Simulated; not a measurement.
## Electronic structure of C2H5ClO2Si in real space

```
atom    x (Å)    y (Å)    z (Å)
   O  -1.6996   0.7402  -0.1250
   C  -1.2401   0.7611   1.0723
   C  -0.0058   0.0922   1.2094
  Si   0.0647   0.4376  -0.8263
   O   2.1583  -0.7262  -0.8046
  Cl  -0.4629  -1.5592  -1.5888
   H  -1.7052   1.4472   1.8195
   H   0.6889   0.2947   2.0429
   H  -0.0446  -0.9812   0.9168
   H   2.6806  -0.2729  -1.4964
   H   1.6662  -1.4446  -1.2814
```

At this geometry the atoms fall into two loosely joined parts.

Theory: RKS LDA/def2-SVP.

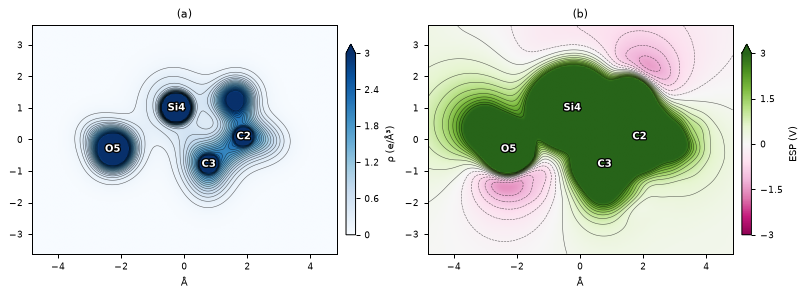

Figure 1. (a) total electron density; (b) molecular electrostatic potential on the plane of atoms C2, C3 and Si4.

Question: Read the bonding off the picture.

Answer: The plane passes through C, Si and O nuclei.
C–C (1.41 Å): ρ at the midpoint is about 2 e/Å³.
C–Si (2.07 Å): ρ is about 0.62 e/Å³ halfway, with its minimum of 0.54 e/Å³ about 1.3 Å from C.
In this plane, outside the dense part of the molecule, the potential is most negative (−1.5 V) near O5.

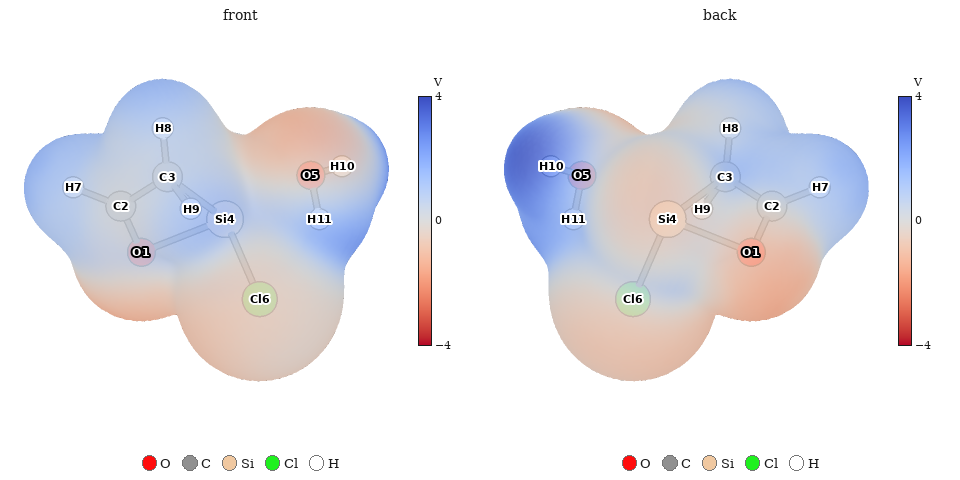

Figure 2. The molecular electrostatic potential painted on the density surface at 0.004 e/bohr³, seen from the front and from behind; the colour scale runs from red (negative) to blue (positive).

Question: Which sites attract a positive test charge, and which a negative one?

Answer: A positive charge is drawn to the negative regions and a negative charge to the positive ones. The most negative region (about −1.5 V) lies over O1, the most positive (about +3.4 V) over H10. O1 is a likely acceptor of a hydrogen bond.

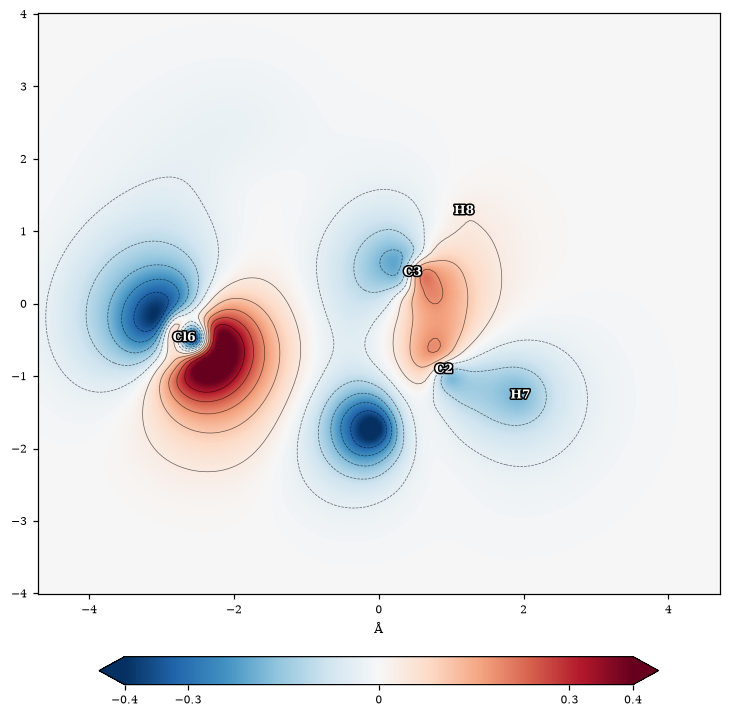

Figure 3. The HOMO−1 on the plane of atoms C2, C3 and H8 (values in Å⁻³ᐟ²; the overall sign is arbitrary).

Question: Where does this orbital lie, and at what energy?

Answer: By Hirshfeld shares it lies mainly on Cl6 (about 35 %), O5 (about 15 %), C3 (about 15 %), O1 (about 15 %) and Si4 (about 10 %). Its energy is −7.04 eV.

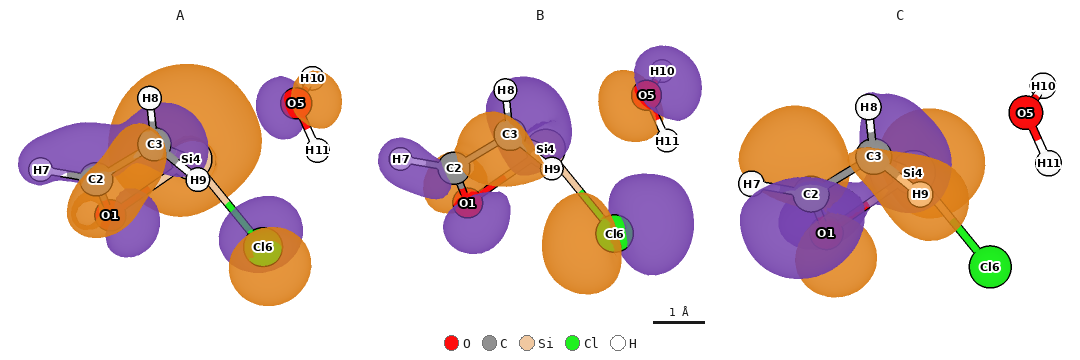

Figure 4. Three frontier orbitals at ±0.1 Å⁻³ᐟ² (orange and purple are the two phases), in no order.

Question: Which picture is the HOMO−1, the HOMO and the LUMO?

Answer: B is the HOMO−1 (−7.04 eV). Its weight (Hirshfeld) is mainly on Cl6 (about 35 %), O5 (about 15 %), C3 (about 15 %), O1 (about 15 %) and Si4 (about 10 %). A is the HOMO (−5.33 eV). By Hirshfeld shares it lies mainly on Si4 (about 55 %), Cl6 (about 15 %), C2 (about 10 %), C3 (about 10 %) and O1 (about 5 %). C is the LUMO (−2.50 eV). It lies mainly on C2 (about 40 %), O1 (about 20 %), Si4 (about 15 %) and C3 (about 10 %).

Question: What is the HOMO–LUMO gap?

Answer: 2.83 eV between the orbital energies.

The LDA/def2-SVP relaxation behind this (11 atoms in its input) took 18 s of wall time on 2 threads of Intel Xeon 6975P-C (Granite Rapids), with a peak memory of 0.17 GiB. Command: `dft run input.yaml --threads 2 --pin off --max-ram 3072MiB --backend cpu --events-out ev --progress --plain --runs-dir out`. The host was shared with other jobs. The program was a development build.
